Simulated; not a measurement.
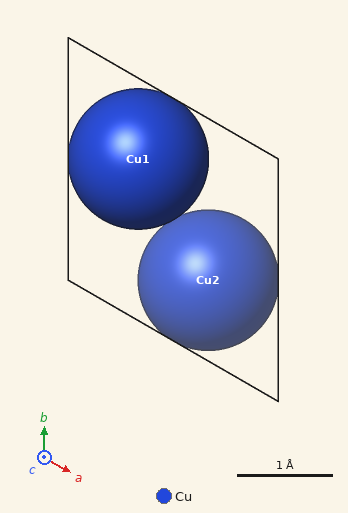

This is the input geometry for a relaxation of crystalline Cu (built on the hcp type) (coarse preliminary run). The picture is a spheres-only view of the cell of the calculation, seen along the c axis.

Method: DFT PBE, scalar-relativistic, plane waves, PAW.

Input
```yaml
crystal:
  lattice:
    - [2.5524804075, 0.0, 0.0]
    - [-1.2762402038, 2.2105128756, 0.0]
    - [0.0, 0.0, 4.1690513323]
  atoms:
    - { symbol: Cu, position: [0.3333333333, 0.6666666667, 0.75] }
    - { symbol: Cu, position: [0.6666666667, 0.3333333333, 0.25] }
basis:
  ecutwfc: 600
  ecutrho_ratio: 5
kpoints:
  mp_grid: { grid: [8, 8, 6] }
hamiltonian:
  xc: pbe
scf:
  occupations: { method: gaussian, width: 0.05 }
output:
  forces: true
  stress: true
  eigenvalues: true
relax:
  f_tol: 0.03
  max_steps: 60
  cell: { stress_tol: 0.3 }
```

**What does the optimiser find from here?**

The atoms keep their places relative to the cell (all moves are under 0.005 Å). The drawn cell changes as follows: a = b 2.552 → 2.576 Å (+0.9 %), c 4.169 → 4.167 Å (−0.1 %); the volume changes by +1.8 %. Some distances before and after: Cu1–Cu1 2.552 → 2.576 Å, Cu1–Cu2 2.553 → 2.560 Å. The space group stays P6_3/mmc (No. 194). After 2 accepted moves (3 points after the start) the energy has fallen by 2.2 meV per atom. All forces vanish by symmetry, so only the cell relaxes. The pressure goes from 2.62 to 0.04 GPa. The SCF was repeated once at an unchanged geometry on a basis and grid sized afresh for the cell, which shifted the energy by less than 0.05 meV per atom at most.

Final geometry:

```xyz
2
Lattice="2.5757 0.0000 0.0000 -1.2879 2.2306 0.0000 0.0000 0.0000 4.1669" Properties=species:S:1:pos:R:3 pbc="T T T"
Cu    0.0000    1.4871    3.1252
Cu    1.2879    0.7435    1.0417
```

After the run, drawn alike:

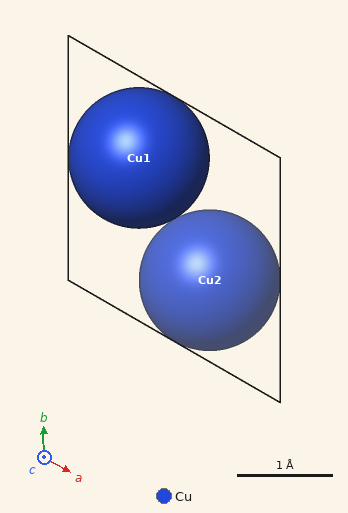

Cost: the PBE cell relaxation behind this (2 atoms in its input) took 2.8 s on 4 threads (processor not recorded). The program was a development build.
